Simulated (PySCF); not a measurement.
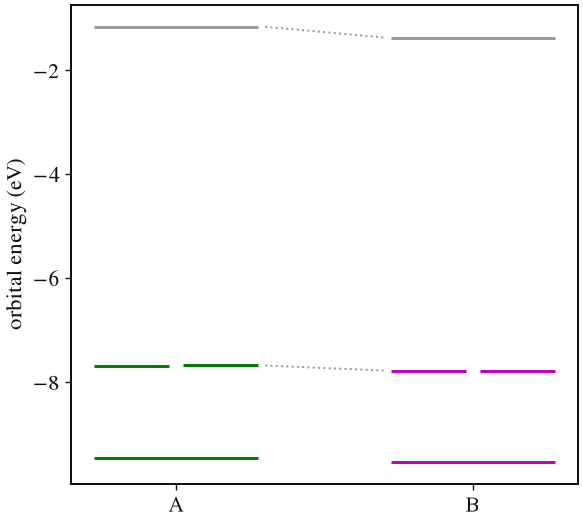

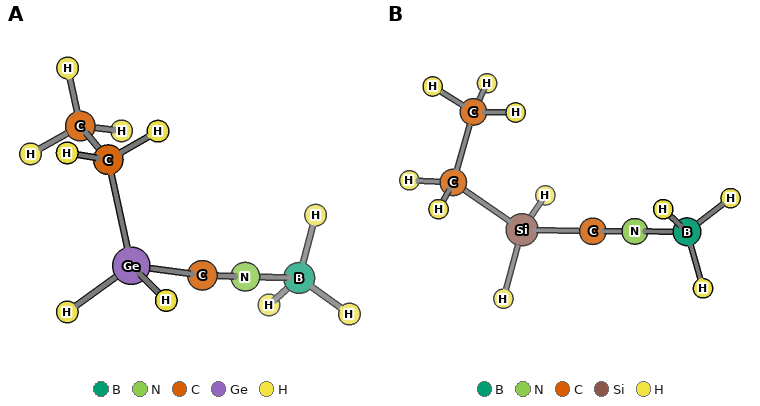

Related molecules: A is C₃H₁₀BGeN, SMILES [BH3-][N+]#[C][GeH2][CH2]C, singlet; B is C₃H₁₀BNSi, SMILES [BH3-][N+]#C[SiH2]CC. Frontier orbital energies, PBE0/def2-SVPD, PySCF 2.14.0, at a GFN2-xTB geometry (no frequency check); drawn are at most three filled levels and, in grey, the LUMO with any level within 0.03 eV of it; dotted lines join the HOMOs and the LUMOs.

Question: What does the change do to the frontier levels?

Answer: From A to B the HOMO falls by 0.10 eV and the LUMO falls by 0.21 eV, so the separation goes from 6.52 to 6.41 eV.

Caveats, for all or some of the runs: one conformer of a flexible molecule; the tight-binding geometry is rougher than a DFT one and adds to the error.

Timing: of two timed runs behind this (TDDFT PBE0/def2-SVPD; inputs of 16 atoms), the shorter took 58 s of wall time and the longer 78 s, on one thread of Arm Neoverse N1. The hosts were shared with other jobs.
